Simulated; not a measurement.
# Single-point calculation, with input and output: HfSi

The run: single-point calculation of HfSi (slab, 24 atoms in the cell). Method and program: DFT PBE+D3(BJ), spin-orbit coupling, plane waves, PAW.

The run did not end well. It belongs to a series of runs on one base structure; here: bands of the relaxed slab with spin-orbit coupling. Figures and captions count atoms from 1; the log counts them from 0 in places.

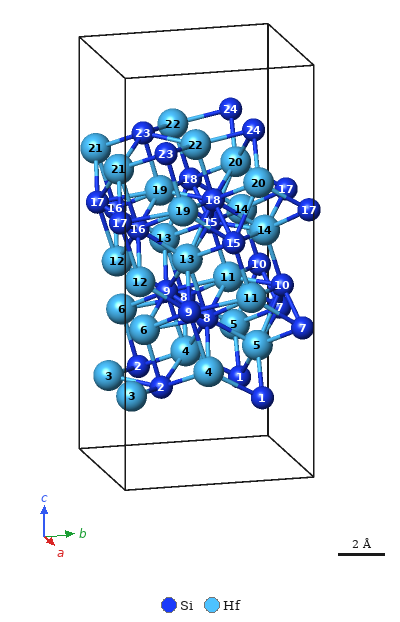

The structure (ball-and-stick view of the 2 × 1 repeat of the cell, with the vacuum cut short, seen slightly off an axis; atoms are numbered from 1 in the order of the input). An atom can appear more than once, as a periodic image.

### Input file
```yaml
crystal:
  lattice:
    - [3.7535852782, 0.0, 0.0]
    - [0.0, 8.5786277102, 0.0]
    - [0.0, 0.0, 26.6094821648]
  atoms:
    - { symbol: Si, position: [0.75, 0.7579830803, 0.2811827813] }
    - { symbol: Si, position: [0.25, 0.2824076004, 0.2921350608] }
    - { symbol: Hf, position: [0.75, 0.0642902486, 0.2992231297] }
    - { symbol: Hf, position: [0.75, 0.47279976, 0.3318806302] }
    - { symbol: Hf, position: [0.25, 0.7920364681, 0.3521364898] }
    - { symbol: Hf, position: [0.25, 0.1934424712, 0.3918325822] }
    - { symbol: Si, position: [0.75, 0.9711078679, 0.3951855151] }
    - { symbol: Si, position: [0.25, 0.5246841989, 0.4044827807] }
    - { symbol: Si, position: [0.75, 0.3709285661, 0.4358617971] }
    - { symbol: Si, position: [0.25, 0.9242159929, 0.4516466967] }
    - { symbol: Hf, position: [0.75, 0.6991227321, 0.4528239591] }
    - { symbol: Hf, position: [0.75, 0.1089825317, 0.492941831] }
    - { symbol: Hf, position: [0.25, 0.4207989608, 0.5070581618] }
    - { symbol: Hf, position: [0.25, 0.8306587588, 0.5471760367] }
    - { symbol: Si, position: [0.75, 0.6055655356, 0.5483533011] }
    - { symbol: Si, position: [0.25, 0.1588529611, 0.5641381966] }
    - { symbol: Si, position: [0.75, 0.0050973379, 0.5955172188] }
    - { symbol: Si, position: [0.25, 0.5586736689, 0.6048144851] }
    - { symbol: Hf, position: [0.75, 0.3363390237, 0.6081674179] }
    - { symbol: Hf, position: [0.75, 0.7377450575, 0.6478635192] }
    - { symbol: Hf, position: [0.25, 0.056981705, 0.6681193758] }
    - { symbol: Hf, position: [0.25, 0.4654912465, 0.7007768637] }
    - { symbol: Si, position: [0.75, 0.2473738309, 0.7078649335] }
    - { symbol: Si, position: [0.25, 0.7717984666, 0.7188172361] }
basis:
  ecutwfc: 420
kpoints:
  mp_grid: { grid: [9, 4, 1] }
  band_path:
    path: [[0.5, 0, 0], [0, 0, 0], [0, 0.5, 0], [0.5, 0.5, 0], [0, 0, 0]]
    npoints: 12
hamiltonian:
  xc: pbe
  dispersion: d3bj
scf:
  occupations: { method: gaussian, width: 0.1 }
  n_extra_bands: 108
output:
  forces: true
  eigenvalues: true
  populations: true
  fatbands: true
  write_density: true
  write_potential: true
  elf: true
  volumetric_format: npy
magnetization:
  noncollinear: true
  spin_orbit: true
efield:
  axis: 3
  dipole_correction: true
  ramp_width: 0.04
```

Launch command:
```bash
dft run input.yaml --threads 4 --pin off --max-ram 9216MiB --backend cpu --events-out ev --progress --plain --runs-dir out
```

### The program's output
```
scf.n_extra_bands = 108 over 360 filled bands (N_el = 360.0): the run solves 468 bands
Engine: dft, aarch64-unknown-linux-gnu
Pseudopotentials: kind: paw_fr
Pseudopotential: Si, paw_fr, valence charge 4, recommended cutoff 420 eV (normal), Si.paw#standard-fr
Pseudopotential: Hf, paw_fr, valence charge 26, recommended cutoff 420 eV (normal), Hf.paw#standard-fr
Functional definition: PBE
  parameter kappa = 0.804
  parameter beta = 0.06672455060314922
  exchange = pbe_x(kappa = kappa, mu = beta*pi^2/3)
  correlation = pbe_c(beta = beta)
non-collinear run that drives no moment, with spin-orbit: no starting moment large enough to seed its density (crystal.atoms[].spin), no starting occupations that ask for one, no magnetisation constraint and no magnetic field, so the semilocal B_xc is pinned to zero
Crystal: 24 atoms, lattice volume = 856.842 Å³
Basis set: ecut = 420 eV, 16785 PW (Γ), exchange–correlation on 54×120×360 points (8 copies of the dense FFT grid, shifted against one another)
Bands: 468, of which v1, the nominal top of the filled ones, is band 360 counted from 1 (359 counted from 0)
Symmetry: 2 space group operations + 2 with time reversal
k-points: 15 of 36 (time reversal used)
Projection manifold: j_resolved (fully-relativistic pseudo-atomic orbitals)
Non-local potential: Si, projectors of the file, l = 0: 2, l = 1: 4, l = 2: 4
Non-local potential: Hf, projectors of the file, l = 0: 3, l = 1: 4, l = 2: 4, l = 3: 6
PAW form: soft (Blöchl's): semilocal exchange-correlation on the pseudo side does not see the compensation charge
PAW one-centre angular grid: Si, 110 points (default); XC on 64 Gauss nodes
PAW one-centre angular grid: Hf, 590 points (default); XC on 64 Gauss nodes
Initial density: superposition of atomic densities (neutral atoms: chi_scale 0, normalization atom)
Initial wavefunctions: pseudopotential atomic-orbital guess
Functional: x = pbe(κ = 0.804, μ = 0.2195149727645171), c = pbe(β = 0.06672455060314922)
SCF iter   1: F=—  HF=-196535.802528 eV  |F-HF|=—  |Δ(HF+E_count)|=         —  Δρ=3.10e-2  dr2=4.05e1  dr2_m=0.00e0 (ungated)  ethr=3.10e-3  |M|=0.00e0 ∫|m|=0.00e0 μB  |m|>n=0.0e0 m-floor=0.0e0 τ_xc=0.0e0  β_m=1.00  p=0.000 e·Å  D=3.37e-13 V/Å  ΔV_dip=-0.00 eV  dr2_dipole=4.62e-6  V_vac-E_F(+/−)=7.26/7.26 eV  ⟨swp⟩=7.5  Hψ=31885  notcnv=0  defer=686
efield: sawtooth ramp at fractional position 0.9800 (placed from the atoms, in the widest stretch of the axis that holds none; the zero of the levels goes with the place), width 0.0400; the density the first Hamiltonian is built on has a dipole p = 0.000 e·Å; the dipole correction subtracts the counter field D = 3.37e-13 V/Å, which shifts the + side's vacuum level by -0.00 eV against the − side's; the planar-averaged density in the ramp window peaks in size at 5.4e-8 e/Å³
preconditioner: auto → LDOS  [metal: Δε(μ)=0.022 eV  Ē_g=14.659 eV  σ=0.100 eV  W_gap=0.12  n_scr=210 (ndim 8)  ℏωp=22.4 eV  f_vac=0.456  D(μ)=11.01/eV (n_scr^D=40)  β→1.0]
spin=Noncollinear: LDOS preconditioning applied to the charge; magnetization (m_x, m_y, m_z) channels mix plain (no charge-response kernel on spin).
SCF iter   2: F=—  HF=-196531.306969 eV  |F-HF|=—  |Δ(HF+E_count)|=    4.50e0  Δρ=1.98e-2  dr2=9.22e0  dr2_m=0.00e0 (ungated)  ethr=3.10e-3  |M|=0.00e0 ∫|m|=0.00e0 μB  |m|>n=0.0e0 m-floor=0.0e0 τ_xc=0.0e0  β_m=0.84  p=-0.001 e·Å  D=-1.41e-4 V/Å  ΔV_dip=0.00 eV  dr2_dipole=5.40e-5  V_vac-E_F(+/−)=4.04/4.04 eV  ⟨swp⟩=3.6  Hψ=13406  notcnv=0  defer=1440
SCF iter   3: F=—  HF=-196529.922112 eV  |F-HF|=—  |Δ(HF+E_count)|=    1.38e0  Δρ=6.72e-3  dr2=7.48e-1  dr2_m=0.00e0 (ungated)  ethr=2.56e-3  |M|=0.00e0 ∫|m|=0.00e0 μB  |m|>n=0.0e0 m-floor=0.0e0 τ_xc=0.0e0  β_m=0.69  p=-0.000 e·Å  D=-2.48e-5 V/Å  ΔV_dip=0.00 eV  dr2_dipole=1.89e-7  V_vac-E_F(+/−)=4.96/4.96 eV  ⟨swp⟩=3.5  Hψ=14201  notcnv=0  defer=1440
SCF iter   4: F=—  HF=-196529.514994 eV  |F-HF|=—  |Δ(HF+E_count)|=   4.07e-1  Δρ=2.00e-3  dr2=5.66e-2  dr2_m=0.00e0 (ungated)  ethr=2.08e-4  |M|=0.00e0 ∫|m|=0.00e0 μB  |m|>n=0.0e0 m-floor=0.0e0 τ_xc=0.0e0  β_m=0.67  p=-0.000 e·Å  D=-2.97e-6 V/Å  ΔV_dip=0.00 eV  dr2_dipole=2.86e-8  V_vac-E_F(+/−)=4.80/4.80 eV  ⟨swp⟩=3.0  Hψ=11802  notcnv=0  defer=1432
SCF iter   5: F=—  HF=-196529.504859 eV  |F-HF|=—  |Δ(HF+E_count)|=   1.01e-2  Δρ=7.55e-4  dr2=8.15e-3  dr2_m=0.00e0 (ungated)  ethr=1.57e-5  |M|=0.00e0 ∫|m|=0.00e0 μB  |m|>n=0.0e0 m-floor=0.0e0 τ_xc=0.0e0  β_m=0.66  p=0.000 e·Å  D=5.05e-7 V/Å  ΔV_dip=-0.00 eV  dr2_dipole=5.93e-9  V_vac-E_F(+/−)=4.67/4.67 eV  ⟨swp⟩=3.5  Hψ=13771  notcnv=0  defer=1432
SCF iter   6: F=—  HF=-196529.504689 eV  |F-HF|=—  |Δ(HF+E_count)|=   1.71e-4  Δρ=2.76e-4  dr2=1.10e-3  dr2_m=0.00e0 (ungated)  ethr=2.26e-6  |M|=0.00e0 ∫|m|=0.00e0 μB  |m|>n=0.0e0 m-floor=0.0e0 τ_xc=0.0e0  β_m=0.65  p=-0.000 e·Å  D=-2.78e-6 V/Å  ΔV_dip=0.00 eV  dr2_dipole=4.02e-8  V_vac-E_F(+/−)=4.64/4.64 eV  ⟨swp⟩=2.3  Hψ=10756  notcnv=0  defer=1432
SCF iter   7: F=—  HF=-196529.504844 eV  |F-HF|=—  |Δ(HF+E_count)|=   1.55e-4  Δρ=8.37e-5  dr2=9.19e-5  dr2_m=0.00e0 (ungated)  ethr=3.07e-7  |M|=0.00e0 ∫|m|=0.00e0 μB  |m|>n=0.0e0 m-floor=0.0e0 τ_xc=0.0e0  β_m=0.65  p=-0.000 e·Å  D=-7.63e-7 V/Å  ΔV_dip=0.00 eV  dr2_dipole=3.33e-9  V_vac-E_F(+/−)=4.63/4.63 eV  ⟨swp⟩=2.1  Hψ=10648  notcnv=0  defer=1432
SCF iter   8: F=—  HF=-196529.504140 eV  |F-HF|=—  |Δ(HF+E_count)|=   7.04e-4  Δρ=2.90e-5  dr2=1.15e-5  dr2_m=0.00e0 (ungated)  ethr=2.55e-8  |M|=0.00e0 ∫|m|=0.00e0 μB  |m|>n=0.0e0 m-floor=0.0e0 τ_xc=0.0e0  β_m=0.62  p=-0.000 e·Å  D=-2.82e-7 V/Å  ΔV_dip=0.00 eV  dr2_dipole=5.85e-9  V_vac-E_F(+/−)=4.62/4.62 eV  ⟨swp⟩=2.5  Hψ=12922  notcnv=0  defer=1436
SCF iter   9: F=—  HF=-196529.504144 eV  |F-HF|=—  |Δ(HF+E_count)|=   3.55e-6  Δρ=1.20e-5  dr2=1.52e-6  dr2_m=0.00e0 (ungated)  ethr=3.21e-9  |M|=0.00e0 ∫|m|=0.00e0 μB  |m|>n=0.0e0 m-floor=0.0e0 τ_xc=0.0e0  β_m=0.63  p=-0.000 e·Å  D=-1.21e-7 V/Å  ΔV_dip=0.00 eV  dr2_dipole=5.72e-10  V_vac-E_F(+/−)=4.62/4.62 eV  ⟨swp⟩=2.7  Hψ=12123  notcnv=0  defer=1436
```

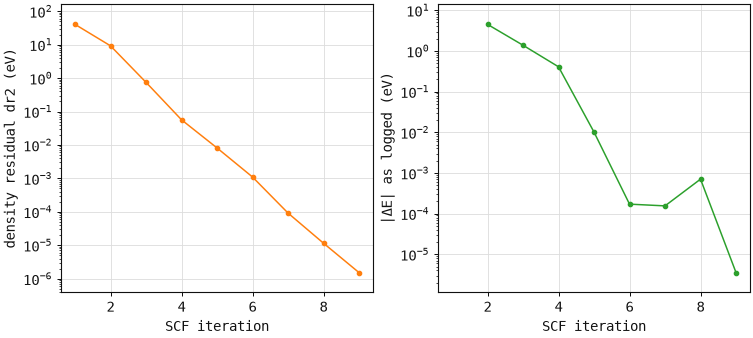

Convergence of the self-consistent field: density residual dr2 and size of the energy change against the SCF iteration. The run ended after 9 iterations.

### Outcome

| quantity | value |
| --- | --- |
| outcome | stopped at the time limit |
| hardware | 4 threads of Arm Neoverse V1, 24 GiB of memory available, shared host |
| wall time | 27 min (CPU time 1.8 h) |
| peak memory | 8.6 GiB |

### What went wrong

The run was cut off by its time limit, so the output is incomplete.
